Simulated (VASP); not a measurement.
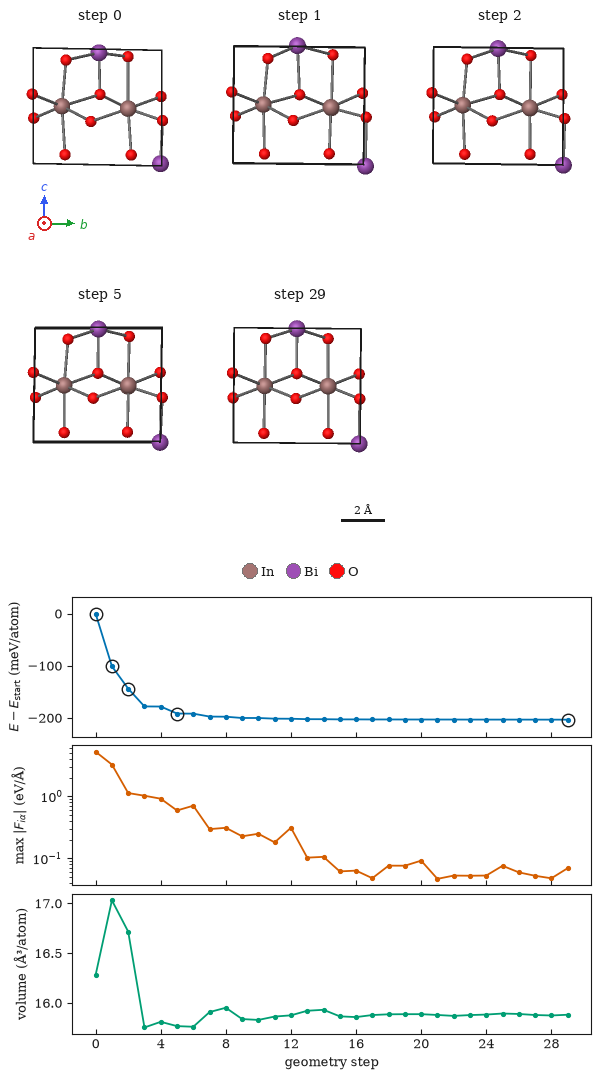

Frames of a relaxation of a crystal of InBiO₄ (a generated structure, set up in P1), marked on the history of the run. The picture is a ball-and-stick view of the cell of the calculation, reduced to other axes, seen along the a axis. Lengths and directions refer to the drawn axes.

The run lets cell and atoms move.

All numbers below come from Kohn-Sham DFT of a periodic cell, PBE, VASP PAW PBE potentials, recommended (VASP 6.6.1).

Input file:
```
SYSTEM = InBiO4
PREC = Normal ; ENCUT = 520
EDIFF = 1E-5 ; ISMEAR = 0
SIGMA = 0.15 ; LREAL = Auto
LASPH = .TRUE. ; NELM = 80
ALGO = Fast ; ISIF = 3
LWAVE = .FALSE. ; LCHARG = .FALSE.
GGA = PE ; IBRION = 2
NSW = 110 ; EDIFFG = -0.03
ISYM = 0 ; KPAR = 8
```

Command:
```bash
cat potpaw_PBE.64/In_d/POTCAR potpaw_PBE.64/Bi_d/POTCAR potpaw_PBE.64/O/POTCAR > POTCAR
mpirun -np 8 vasp_std > vasp.out
```

What happens along the run?

Answer. The run was cut off at its time limit before the relaxation converged, so the last structure is only a point on the way. The energy falls by 203 meV per atom in 29 geometry steps. Largest force component: 5.2 eV/Å at the start, 0.07 eV/Å at the end. Pressure: 3.09 GPa at the start and 0.06 GPa at the end. The atom that moves furthest relative to the cell is an O atom (0.28 Å along [0 3 1]). Largest moves by element: O 0.28 Å, Bi 0.25 Å, In 0.15 Å. The volume changes by −2.5 %, with a 5.949 → 5.942 Å (−0.1 %), b 6.050 → 5.950 Å (−1.7 %), c 6.188 → 6.154 Å (−0.6 %), α 90.8° → 89.9°, β 118.7° → 118.8°, γ 90.3° → 90.0°. Among the contacts that change: Bi–O 2.488 → 2.153 Å, In–O 2.435 → 2.186 Å, Bi–O 2.397 → 2.152 Å, Bi–O 1.918 → 2.154 Å. Bond angles that change, for instance: O–Bi–O 87.1° → 102.3°, O–In–O 167.7° → 179.0°, O–Bi–O 82.3° → 92.8°. The space group stays P1 (No. 1). From step 0 to 1: a Bi atom moves most (0.35 Å), volume +4.6 %, energy −101 meV per atom. From step 1 to 2: a Bi atom moves most (0.14 Å), volume −1.8 %, energy −43.0 meV per atom. From step 2 to 5: an O atom moves most (0.11 Å), volume −5.7 %, energy −47.7 meV per atom. From step 5 to 29: an O atom moves most (0.17 Å), volume +0.7 %, energy −11.7 meV per atom.

| step | E − E(0), meV/atom | largest force component, eV/Å | pressure, GPa | volume, Å³/atom |
| --- | --- | --- | --- | --- |
| 0 | 0.00 | 5.2362 | 3.09 | 16.282 |
| 1 | -100.79 | 3.2522 | -4.92 | 17.031 |
| 2 | -143.80 | 1.1308 | -4.61 | 16.717 |
| 3 | -177.90 | 1.0238 | 1.49 | 15.754 |
| 4 | -178.09 | 0.9169 | 1.12 | 15.811 |
| 5 | -191.53 | 0.5926 | 0.76 | 15.768 |
| 6 | -191.77 | 0.7069 | 0.77 | 15.762 |
| 7 | -197.34 | 0.2967 | -0.48 | 15.909 |
| 8 | -197.63 | 0.3117 | -0.83 | 15.952 |
| 9 | -200.07 | 0.2275 | 0.25 | 15.839 |
| 10 | -200.08 | 0.2498 | 0.35 | 15.830 |
| 11 | -201.38 | 0.1815 | 0.16 | 15.864 |
| 12 | -201.51 | 0.3123 | 0.10 | 15.876 |
| 13 | -202.35 | 0.1030 | -0.33 | 15.922 |
| 14 | -202.39 | 0.1061 | -0.34 | 15.932 |
| 15 | -202.75 | 0.0619 | 0.12 | 15.866 |
| 16 | -202.75 | 0.0637 | 0.17 | 15.858 |
| 17 | -202.89 | 0.0481 | 0.04 | 15.879 |
| 18 | -202.91 | 0.0766 | -0.04 | 15.887 |
| 19 | -202.98 | 0.0764 | -0.04 | 15.888 |
| 20 | -202.98 | 0.0922 | -0.05 | 15.888 |
| 21 | -203.04 | 0.0469 | 0.00 | 15.880 |
| 22 | -203.06 | 0.0530 | 0.08 | 15.871 |
| 23 | -203.13 | 0.0527 | 0.06 | 15.879 |
| 24 | -203.16 | 0.0530 | 0.02 | 15.884 |
| 25 | -203.17 | 0.0762 | -0.07 | 15.894 |
| 26 | -203.17 | 0.0597 | -0.09 | 15.890 |
| 27 | -203.23 | 0.0526 | 0.02 | 15.879 |
| 28 | -203.24 | 0.0479 | 0.06 | 15.875 |
| 29 | -203.28 | 0.0697 | 0.06 | 15.882 |

Run time: the PBE cell relaxation behind this (12 atoms in its input) was stopped at its time limit after 55 min of wall time on 8 MPI ranks of Intel Xeon 6975P-C (Granite Rapids). The host was shared, so the time is rough.
